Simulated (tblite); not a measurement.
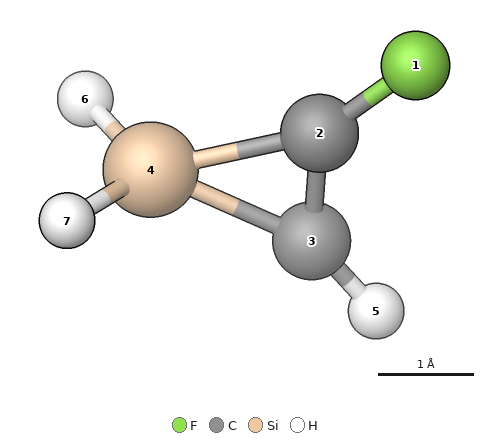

Fig. 1: The structure as given in the input (ball-and-stick view, seen at a tilt; atoms are numbered from 1 in the order of the input). Bond lengths as drawn: C–C 1.33 Å, C–F 1.34 Å, C–H 1.07 Å, C–Si 1.86 to 1.88 Å and H–Si 1.45 to 1.46 Å.

**Energy and gradient calculation of C2H3FSi (charge +1)**

- system: C2H3FSi, charge +1, multiplicity 2
- method: IPEA1-xTB, U-SCC (tblite 0.8.0)

The geometry is that of the parent species in another charge or spin state. The geometry comes from this level: GFN2-xTB.

Input file (calc.py)
```python
import json
import numpy as np
from ase.io import read
from tblite.ase import TBLite
from ase.units import Hartree
from ase.units import Debye

molecule = read("molecule.xyz")
start = molecule.get_positions()

molecule.calc = TBLite(
    method="IPEA1-xTB",
    charge=1,
    multiplicity=2,
    accuracy=0.1,
    spin_polarization=1.0,
    verbosity=0,
)
print(f"Potential energy: {molecule.get_potential_energy() / Hartree:.6f} Eh")
print(f"Dipole: {np.linalg.norm(molecule.get_dipole_moment()) / Debye:.4f} D")
print("Charges:", np.round(molecule.get_charges(), 4))
print("Forces (eV/angstrom):")
for a, F in zip(molecule, molecule.get_forces()):
    print(f"{a.symbol:<2} {F[0]:11.6f} {F[1]:11.6f} {F[2]:11.6f}")
json.dump(dict(energy=molecule.get_potential_energy(), forces=molecule.get_forces().tolist(), dipole=molecule.get_dipole_moment().tolist(), charges=molecule.get_charges().tolist(),
               symbols=molecule.get_chemical_symbols(), start=start.tolist(), final=molecule.positions.tolist()), open("results.json", "w"))
```

File molecule.xyz
```
7

F     -0.116010    -2.296140     0.173150
C     -0.062170    -0.954670     0.111220
C     -0.358070     0.035960     0.954350
Si     0.271890     0.693730    -0.687920
H     -0.726540     0.128920     1.959690
H     -0.647490     1.215450    -1.687000
H      1.638380     1.176740    -0.823490
```

Command:
```bash
python calc.py
```

What the program printed
```
Potential energy: -13.169139 Eh
Dipole: 2.3430 D
Charges: [-0.0234  0.1731  0.0325  0.502   0.2075  0.0542  0.054 ]
Forces (eV/angstrom):
F     0.323949    2.656972   -0.717149
C    -0.996244   -3.477191    2.473547
C     0.250467   -0.855811   -0.730567
Si    0.661646    2.022706   -1.602176
H    -0.014890    0.147957    0.059502
H     0.298257   -0.251005    0.407412
H    -0.523185   -0.243628    0.109432
```

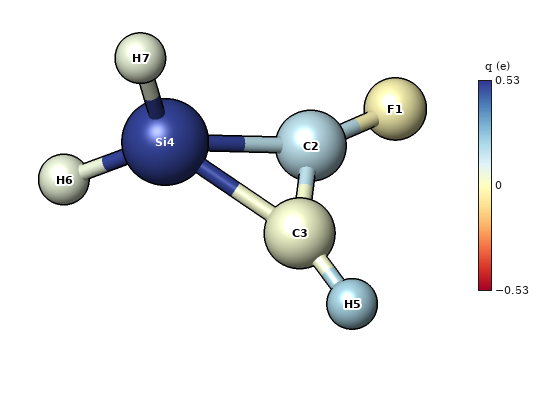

Fig. 2: Mulliken charges, as the colour of each atom (ball-and-stick view, seen at a tilt; atoms are numbered from 1 in the order of the input). By element: F −0.02, C +0.03 to +0.17, Si +0.50 and H +0.05 to +0.21 e.

Summary

- outcome: converged
- total energy: −13.169139 hartree
- largest force: 4.382 eV/Å
- hardware: 1 thread of Intel Xeon @ 2.70GHz, 189 GiB of memory available, shared host
- wall time: 1.1 s
- peak memory: 0.091 GiB
